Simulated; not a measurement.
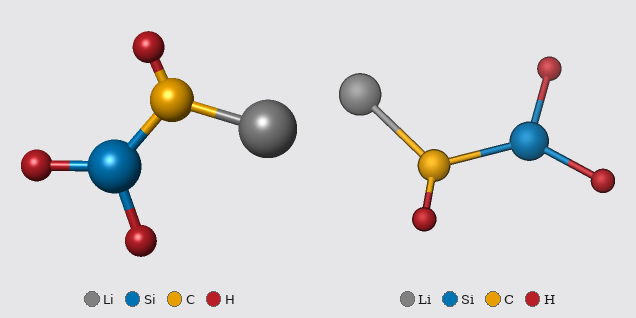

The same structure drawn twice, from different directions.

What does the picture show?

Formula CH3LiSi. This geometry has Cs symmetry. All atoms lie on one plane. Coordination: 1 Si trigonal planar; 1 C trigonal planar.

More results for the same structure follow; atom numbers are the same in all pictures, views and colours differ. The geometry was computed by an optimisation with PBE0-D4/def2-TZVP. No frequency run is at hand to confirm it as a minimum.

### Geometry

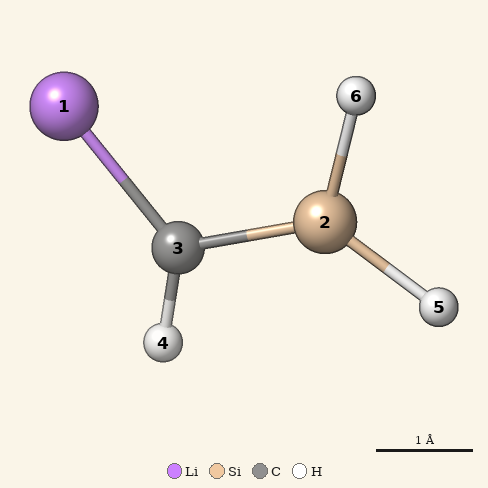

No frequency run is at hand to confirm it as a minimum.

Give these bond angles: C3–Si2–H5, C3–Si2–H6, H5–Si2–H6, Li1–C3–Si2, Li1–C3–H4, Si2–C3–H4.

| angle | degrees |
| --- | --- |
| C3–Si2–H5 | 131.2 |
| C3–Si2–H6 | 119.8 |
| H5–Si2–H6 | 109.0 |
| Li1–C3–Si2 | 115.1 |
| Li1–C3–H4 | 129.6 |
| Si2–C3–H4 | 115.3 |

### Electronic properties

No frequency run is at hand to confirm it as a minimum. Properties computed with RKS PBE0-D4/def2-TZVPP.

Estimate the HOMO energy (Kohn–Sham orbital).

Answer. −5.35 eV.

What is the HOMO–LUMO gap?

Answer. 4.30 eV.

### Dipole moment

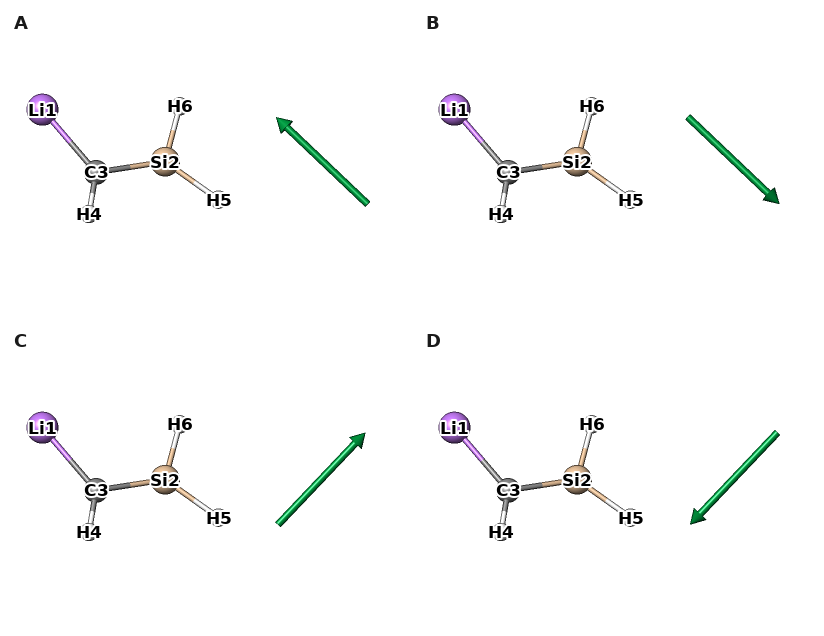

The same molecule four times, each with an arrow. No frequency run is at hand to confirm it as a minimum. Method: RKS PBE0-D4/def2-TZVP.

Which arrow points along the dipole moment, from the negative to the positive end?

Answer. A. The dipole moment is 5.57 D; it points from the side of H5 to the side of Li1 (the outermost atoms at the two ends).

### Charges

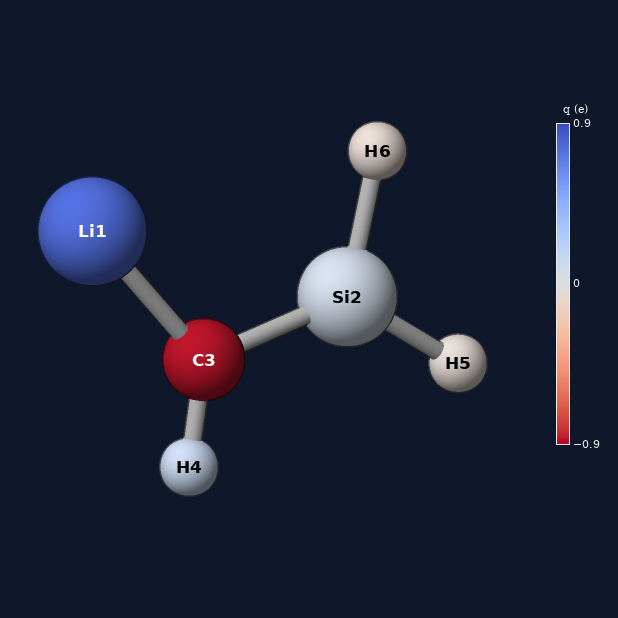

Atoms are coloured by their Mulliken charges. No frequency run is at hand to confirm it as a minimum. Properties computed with RKS PBE0-D4/def2-TZVP.

List the Mulliken charges.

```json
{"atom": "Li1", "value (e)": "0.76"}
{"atom": "Si2", "value (e)": "0.08"}
{"atom": "C3", "value (e)": "−0.87"}
{"atom": "H4", "value (e)": "0.12"}
{"atom": "H5", "value (e)": "−0.04"}
{"atom": "H6", "value (e)": "−0.05"}
```

Mulliken values depend strongly on the basis set and can even reverse the polarity of a bond.

Wall-clock times with 6 atoms in the input: PBE0-D4/def2-TZVPP, 1.4 s; PBE0-D4/def2-TZVP, 26 s. They ran on 2 threads of Intel Xeon Platinum 8259CL. Launch command: `dft run in.yaml --threads 2 --pin off --events-out ev --progress --plain --max-ram 4352MiB`. This isn't a like-for-like benchmark. The hosts were shared with other jobs. The program was a development build.
